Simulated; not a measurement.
# doublet [O2]− at 6 levels

We compute a comparison of 6 runs (U-revPBE/STO-3G, UB2PLYP/STO-3G, RPA@PBE/STO-3G, UCCSDTQ/STO-3G, UCCSD/STO-3G, FCI/STO-3G) of doublet [O2]−. 

The results are computed with an electronic-structure code.

35 further runs of the same task are left out: 14 that didn't finish, 21 set aside as unsound or not needed.

## 1. The structure to begin with

[O2]− has 2 atoms, charge -1, and is taken as a doublet. SMILES of the parent species: `O=O`. The coordinates come from a PBE0-D4/def2-TZVP relaxation. That shape belongs to the parent species and isn't relaxed for this state.

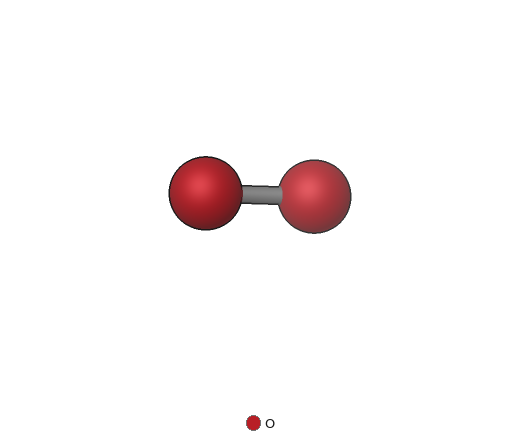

The structure, seen from a chosen angle (oxygen red).

## 2. A single-point energy at U-revPBE/STO-3G (run 1)

run.yaml

```yaml
crystal:
  periodic: [false, false, false]
  atoms:
    - symbol: O
      position_ang: [0.509550, -0.164850, 0.262450]
    - symbol: O
      position_ang: [-0.509550, 0.164850, -0.262450]
basis:
  gaussian: {orbitals: STO-3G}
accuracy: high
total_charge: -1
magnetization: {spin_polarized: true, initial_magnetization: 1}
hamiltonian: {xc: {name: revPBE}}
```

The run is started by

```sh
$ dft run run.yaml --threads 1 --pin off --max-ram 3480MiB --events-out events.jsonl --progress --plain --runs-dir runs
```

Output:

```text
Warning: RAYON_NUM_THREADS=1 ignored (pool sized by the plan → 1); use --threads N
Functional definition: revPBE
  name "revPBE"
  parameter kappa = 1.245
  parameter beta = 0.06672455060314922
  exchange = pbe_x(kappa = kappa, mu = beta*pi^2/3)
  correlation = pbe_c(beta = beta)
149 factors; integrals over basis functions are off by at most 4.0e-8 eV
mean field evaluation 1: about -4026.0352 eV, gradient 5.8e0 eV
mean field evaluation 2: about -4026.2487 eV, gradient 1.1e0 eV
mean field evaluation 4: about -4026.2390 eV, gradient 6.8e-2 eV
mean field evaluation 8: about -4026.2390 eV, gradient 9.7e-5 eV
mean field evaluation 16: about -4026.2521 eV, gradient 2.2e-8 eV
mean field -4026.23899445 eV, -147.9615539630 hartree, gradient 3.1e-9 eV, S^2 0.750090; 1 other end points of the search recorded, 0 dependent functions left out
reference -4026.23899519 eV, -147.9615539906 hartree; 9, 8 occupied and 1, 2 virtual orbitals, 149 factors
Total energy: -4026.23899519 eV, -147.9615539906 hartree
```

It took 0.68 s on 1 thread of Arm Neoverse V1, shared host.

## 3. A single-point energy at UB2PLYP/STO-3G (run 2)

in.yaml

```yaml
crystal:
  periodic: [false, false, false]
  atoms:
    - {symbol: O, position_ang: [0.509550, -0.164850, 0.262450]}
    - {symbol: O, position_ang: [-0.509550, 0.164850, -0.262450]}
basis:
  gaussian:
    orbitals: STO-3G
total_charge: -1
magnetization:
  spin_polarized: true
  initial_magnetization: 1
hamiltonian:
  xc: {name: B2PLYP}
correlation:
  frozen_orbitals: {O: 1}
accuracy: high
```

The run is started by

```sh
$ dft run in.yaml --threads 1 --pin off --max-ram 3480MiB --events-out events.jsonl --progress --plain --runs-dir runs
```

Output:

```text
Warning: RAYON_NUM_THREADS=1 ignored (pool sized by the plan → 1); use --threads N
Functional definition: B2PLYP
  name "B2PLYP"
  parameter a = 0.53
  parameter c = 0.27
  exchange = (1 - a)*b88_x + a*exact_x
  correlation = (1 - c)*lyp_c + c*(mp2_os + mp2_ss)
149 factors; integrals over basis functions are off by at most 4.0e-8 eV
mean field evaluation 1: about -4021.3576 eV, gradient 5.7e0 eV
mean field evaluation 2: about -4021.4139 eV, gradient 5.8e0 eV
mean field evaluation 4: about -4021.5970 eV, gradient 4.6e-2 eV
mean field evaluation 8: about -4021.5967 eV, gradient 5.3e-5 eV
mean field -4021.59669734 eV, -147.7909526913 hartree, gradient 1.2e-9 eV, S^2 0.750374; 0 other end points of the search recorded, 0 dependent functions left out
2 core orbitals not correlated: weight in the atoms' cores, before any rotation towards them, 1.000 or more for the frozen orbitals, at most 0.000 for the correlated occupied ones
reference -4021.59670574 eV, -147.7909529998 hartree; 7, 6 occupied and 1, 2 virtual orbitals, 149 factors
second order -1.50253687 eV of doubles, -0.00000000 eV of singles
Total energy: -4022.00239070 eV, -147.8058616470 hartree
```

Run time: 0.6 s. Hardware: 1 thread of Arm Neoverse V1, shared host; peak memory 0.092 GiB.

## 4. The energy at RPA@PBE/STO-3G (run 3)

job.yaml

```yaml
crystal:
  periodic: [false, false, false]
  atoms:
    - {symbol: O, position_ang: [0.509550, -0.164850, 0.262450]}
    - {symbol: O, position_ang: [-0.509550, 0.164850, -0.262450]}
basis:
  gaussian:
    orbitals: STO-3G
total_charge: -1
magnetization:
  spin_polarized: true
  initial_magnetization: 1
hamiltonian:
  xc: {name: PBE}
correlation:
  method: rpa
  frozen_orbitals: {O: 1}
accuracy: high
```

The run is started by

```sh
$ dft run job.yaml --threads 1 --pin off --max-ram 3480MiB --events-out events.jsonl --progress --plain --runs-dir runs
```

Output:

```text
Warning: RAYON_NUM_THREADS=1 ignored (pool sized by the plan → 1); use --threads N
Functional definition: PBE
  name "PBE"
  parameter kappa = 0.804
[... 3 set-up lines as earlier in the session ...]
149 factors; integrals over basis functions are off by at most 4.0e-8 eV
mean field evaluation 1: about -4022.7293 eV, gradient 5.8e0 eV
mean field evaluation 2: about -4022.7065 eV, gradient 5.9e0 eV
mean field evaluation 4: about -4022.9359 eV, gradient 9.3e-3 eV
mean field evaluation 8: about -4022.9352 eV, gradient 9.4e-5 eV
mean field evaluation 16: about -4022.9352 eV, gradient 4.9e-10 eV
mean field -4022.93522229 eV, -147.8401425757 hartree, gradient 4.9e-10 eV, S^2 0.750086; 2 other end points of the search recorded, 0 dependent functions left out
2 core orbitals not correlated: weight in the atoms' cores, before any rotation towards them, 1.000 or more for the frozen orbitals, at most 0.000 for the correlated occupied ones
reference -4009.74771222 eV, -147.3555105196 hartree; 7, 6 occupied and 1, 2 virtual orbitals, 149 factors
Total energy: -4012.70844935 eV, -147.4643156021 hartree
```

Wall time 0.76 s (1 thread of Arm Neoverse V1, shared host); peak memory 0.091 GiB.

Runs 4 to 5 aren't shown in full; the table further down has their settings and results.

## 5. The energy at FCI/STO-3G (run 6)

input.yaml

```yaml
crystal:
  periodic: [false, false, false]
  atoms:
    - {symbol: O, position_ang: [0.509550, -0.164850, 0.262450]}
    - {symbol: O, position_ang: [-0.509550, 0.164850, -0.262450]}
basis:
  gaussian:
    orbitals: STO-3G
correlation:
  method: fci
  frozen_orbitals: {O: 1}
magnetization:
  spin_polarized: true
  initial_magnetization: 1
total_charge: -1
accuracy: high
```

The run is started by

```sh
$ dft run input.yaml --threads 1 --pin off --max-ram 3480MiB --events-out events.jsonl --progress --plain --runs-dir runs
```

Output:

```text
Warning: RAYON_NUM_THREADS=1 ignored (pool sized by the plan → 1); use --threads N
Functional definition: HF
  name "HF"
  exchange = exact_x
  correlation = 0
149 factors; integrals over basis functions are off by at most 4.0e-8 eV
mean field evaluation 1: about -4009.4938 eV, gradient 5.7e0 eV
mean field evaluation 2: about -4009.6193 eV, gradient 5.8e0 eV
mean field evaluation 4: about -4009.7706 eV, gradient 1.5e-1 eV
mean field evaluation 8: about -4009.7706 eV, gradient 9.3e-6 eV
mean field -4009.77055804 eV, -147.3563500880 hartree, gradient 1.6e-8 eV, S^2 0.750755; 2 other end points of the search recorded, 0 dependent functions left out
mean field evaluation 16: about -4009.7586 eV, gradient 4.1e-2 eV
2 core orbitals not correlated: weight in the atoms' cores, before any rotation towards them, 1.000 or more for the frozen orbitals, at most 0.000 for the correlated occupied ones
reference -4009.75859295 eV, -147.3559103788 hartree; 7, 6 occupied and 1, 2 virtual orbitals, 149 factors
state -4011.30161887 eV, -147.4126155356 hartree
Total energy: -4011.30161887 eV, -147.4126155356 hartree
```

Wall time 0.06 s (1 thread of Arm Neoverse V1, shared host).

## 6. The series

| run | level | frozen core orbitals | energy (Eh) | ⟨S²⟩ | wall time |
| --- | --- | --- | --- | --- | --- |
| 1 | U-revPBE/STO-3G | – | -147.961554 | 0.750 | 0.68 s |
| 2 | UB2PLYP/STO-3G | 2 | -147.805862 | 0.750 | 0.6 s |
| 3 | RPA@PBE/STO-3G | 2 | -147.464316 | 0.750 | 0.76 s |
| 4 | UCCSDTQ/STO-3G | 2 | -147.412618 | 0.751 | 2.2 s |
| 5 | UCCSD/STO-3G | 2 | -147.412072 | 0.751 | 0.1 s |
| 6 | FCI/STO-3G | 2 | -147.412616 | – | 0.06 s |

## 7. Results

| quantity | value |
| --- | --- |
| run 6: total energy | -147.41262 Eh |
| run 6: correlation energy (2 core orbitals frozen) | -56.7 mEh |

What this shows: Against full CI in this basis: UCCSDTQ -0.0 mEh; UCCSD +0.5 mEh. Totals of different functionals can't be ranked against each other. In runs 1, 2, 3, 4, 5, 6 the basis is minimal, so the values are rough. All runs together took 4.4 s, the longest 2.2 s.
